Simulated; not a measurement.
# TiCuSn: one candidate of a structure search, part 3 of 3

Aim: relax a trial structure of TiCuSn and see where it ends.

DFT PBE, scalar-relativistic, plane waves, PAW.

### Step 4. Spin check on a coarse mesh

File input.yaml:

```yaml
crystal:
  lattice:
    - [3.8330179301, 0.0, 0.0]
    - [0.0, 3.8330179301, 0.0]
    - [0.0, 0.0, 4.9513240328]
  atoms:
    - { symbol: Ti, position: [0.0, 0.0, 0.5], spin: 1.0 }
    - { symbol: Cu, position: [0.5, 0.5, 0.0] }
    - { symbol: Sn, position: [0.5, 0.5, 0.5] }
basis:
  ecutwfc: 420
kpoints:
  mp_grid: { grid: [4, 4, 4] }
hamiltonian:
  xc: pbe
scf:
  occupations: { method: gaussian, width: 0.1 }
  lower_state_search: "off"
output:
  forces: true
  stress: true
  eigenvalues: true
  populations: true
magnetization:
  spin_polarized: true
```

Launch:

```
$ dft run input.yaml --threads 1 --pin off --max-ram 2560MiB --backend cpu --events-out ev --progress --plain --runs-dir out
```

The log of the run, shortened:

```text
[...]
SCF converged after 17 iterations
Magnetization: 0.6600 μB (22.8300 up, 22.1700 down)
Absolute magnetization: 0.7135 μB (∫|ρ↑−ρ↓|, with the PAW one-centre terms)
Spin contamination: 0.0080 ħ² per cell (⟨S²⟩ above its minimum at these occupations)
Per-site moments (μB) at R_I (Å): [(0.4567665611496226, 1.1180206004481252), (-0.0040646050084044835, 1.021210581765), (-0.010264373126671453, 1.021210581765)]
[...]
--- Stress (GPa, compression-positive) ---
        0.581379       0.000000       0.000000
        0.000000       0.581379       0.000000
        0.000000       0.000000       0.532161
  P = ⅓ Tr σ = 0.5650 GPa (5.650 kbar)
--- Band table (eV; the first three rows and the last of 36) ---
[...]
--- Löwdin populations: 3 sites ---
  site symbol       q [e]    m [muB]
     0     Ti     11.3938     0.6646
     1     Cu     18.5865    -0.0156
     2     Sn     14.7726    -0.0523
  spilling = 0.005492 (of n_electrons = 45.000000)
```

It took 10 s on 1 thread of Intel Xeon Platinum 8259CL at 2.50GHz (Skylake/Cascade Lake), shared host; peak memory 0.45 GiB.

Per atom:

| atom | moment in the atom's sphere (μB) | Löwdin electrons |
| --- | --- | --- |
| Ti1 | 0.46 | 11.39 |
| Cu2 | 0.00 | 18.59 |
| Sn3 | -0.01 | 14.77 |

The Löwdin counts miss 0.25 of the 45 electrons, which the atomic orbitals do not span, so they are no charges.

The same cell is solved with trial moments on Ti. The largest site moment that stays is 0.46 μB and the cell's total 0.66 μB. The workflow keeps spin only above 0.25 μB on a site, so spin is kept from here on.

### Step 5. Relaxation on the finer mesh

The end of the coarse run is made exact in the group found at a tolerance of 0.06 Å and reduced to its primitive cell.

File input.yaml:

```yaml
crystal:
  lattice:
    - [3.8330179301, 0.0, 0.0]
    - [0.0, 3.8330179301, 0.0]
    - [0.0, 0.0, 4.9513240328]
  atoms:
    - { symbol: Ti, position: [0.0, 0.0, 0.5], spin: 0.5 }
    - { symbol: Cu, position: [0.5, 0.5, 0.0] }
    - { symbol: Sn, position: [0.5, 0.5, 0.5] }
basis:
  ecutwfc: 420
kpoints:
  mp_grid: { grid: [12, 12, 10] }
hamiltonian:
  xc: pbe
scf:
  occupations: { method: gaussian, width: 0.1 }
output:
  forces: true
  stress: true
  eigenvalues: true
  populations: true
  write_density: true
  write_potential: true
  elf: true
  volumetric_format: npy
magnetization:
  spin_polarized: true
relax:
  adjacent_minimum: "off"
  f_tol: 0.01
  max_steps: 80
  cell: { stress_tol: 0.05 }
```

Launch:

```
$ dft run input.yaml --threads 1 --pin off --max-ram 2560MiB --backend cpu --events-out ev --progress --plain --runs-dir out
```

The log of the run, shortened:

```text
Warning: RAYON_NUM_THREADS=1 ignored (pool sized by the plan → 1); use --threads N
[...]
[... 5 set-up lines as earlier in the session ...]
[...]
Crystal: 3 atoms, lattice volume = 72.745 Å³
[...]
    - [-1.7683992398034644e-34, 3.8475857751877784, 0.0]
    - [0.0, 0.0, 4.9647764763707505]
  atoms:
    - { symbol: Ti, position: [-1.8277885620843035e-36, -4.089012443141619e-39, 0.5000000000000001] }
    - { symbol: Cu, position: [0.5, 0.5, 0.0] }
    - { symbol: Sn, position: [0.5, 0.5, 0.5000000000000001] }
--- Löwdin populations: 3 sites ---
  site symbol       q [e]    m [muB]
     0     Ti     11.3971     0.7129
     1     Cu     18.5846    -0.0078
     2     Sn     14.7871    -0.0537
  spilling = 0.005138 (of n_electrons = 45.000000)
```

It took 4.8 min on 1 thread of Intel Xeon Platinum 8259CL at 2.50GHz (Skylake/Cascade Lake), shared host; peak memory 0.83 GiB.

The steps of the relaxation:

```csv
step,energy from step 1 (eV/cell),largest force component (eV/Å),pressure (GPa),volume (Å³)
1,0.0000,0.0000,0.56,72.74
2,-0.0008,0.0000,-0.15,73.73
3,-0.0011,0.0000,0.00,73.50
4,-0.0013,0.0000,0.00,73.50
```

Step 1 is the start. Step 4 repeats the geometry before it on a plane-wave basis chosen anew for that cell, so its energy need not be comparable with the rows above.

|  | before | after | change |
| --- | --- | --- | --- |
| a (Å) | 3.833 | 3.848 | +0.4 % |
| b (Å) | 3.833 | 3.848 | +0.4 % |
| c (Å) | 4.951 | 4.965 | +0.3 % |
| volume (Å³/atom) | 24.25 | 24.50 | +1.0 % |
| shortest distance (Å) | 2.476 | 2.482 | +0.3 % |
| space group (0.01 Å) | P4/mmm | P4/mmm | same |

Forces and stress were held to the start's 16 operations: a distortion of lower symmetry was not tested.

Per atom:

| atom | moment in the atom's sphere (μB) | Löwdin electrons |
| --- | --- | --- |
| Ti1 | 0.49 | 11.40 |
| Cu2 | 0.00 | 18.58 |
| Sn3 | -0.01 | 14.79 |

The Löwdin counts miss 0.23 of the 45 electrons, which the atomic orbitals do not span, so they are no charges.

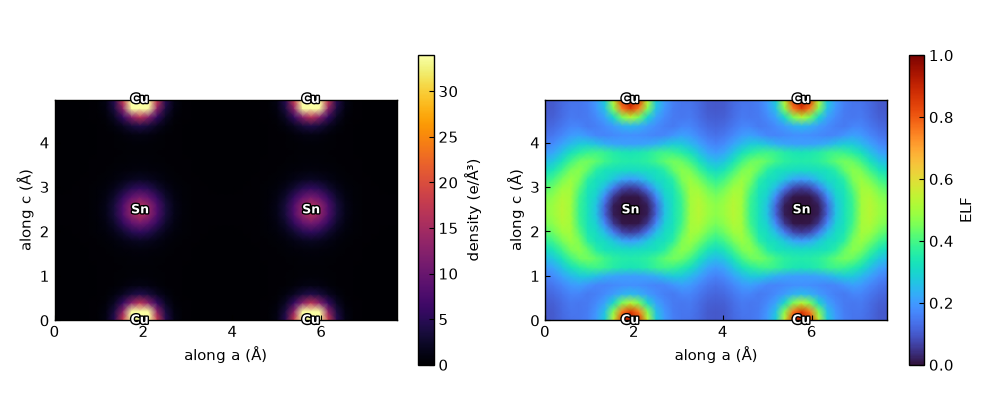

Density (left) and ELF (right) in a lattice plane of the grid's cell (edges 3.85 and 4.96 Å, at 0.500 of the third edge), which holds Cu and Sn. Only atoms in the plane are labelled; the density scale stops at 33.95 e/Å³. Both are smooth fields of the valence electrons: close to the nuclei they are not physical.

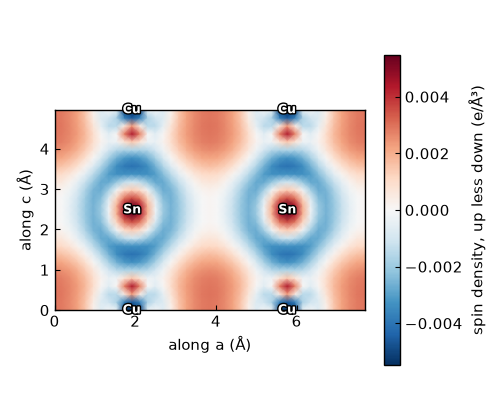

Spin density in a lattice plane of the grid's cell (edges 3.85 and 4.96 Å, at 0.500 of the third edge), which holds Cu and Sn.

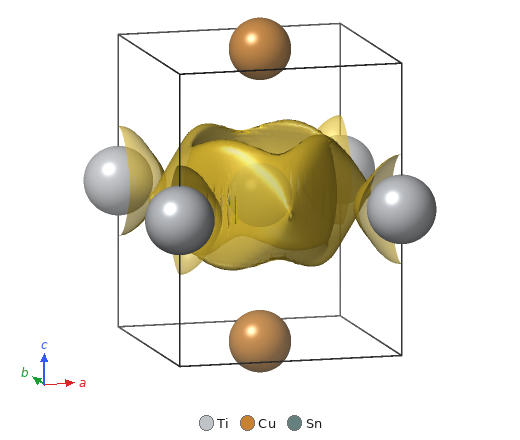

Surface of ELF = 0.47, drawn in one cell.

Maxima of ELF outside the ion cores: 0.53 beside Sn, off the lines to its neighbours, 1.5 Å from Sn.

### Step 6. Summary of results

The summary covers parts 1 to 3. Changes of volume or cell count from the first structure of part 1.

```
                              quantity                                                                      value
symmetry at the end (tolerance 0.05 Å)                                               space group P4/mmm (No. 123)
                     conventional cell  a = 3.848 Å, b = 3.848 Å, c = 4.965 Å, α = 90.00°, β = 90.00°, γ = 90.00°
                                volume                                                              24.50 Å³/atom
     energy over the elements, grey Sn                                                              +0.65 eV/atom
                       gap on the mesh                                                               none (metal)
                          total moment                                                               0.72 μB/cell
```

The space group P4/mmm (No. 123) is kept, and the volume per atom grows by 9.1 % from the first guess. The formation energy is positive, so the separate elements lie lower. No finished test with a distortion of lower symmetry is shown, so the end may be a saddle point. Other magnetic orders were not searched.
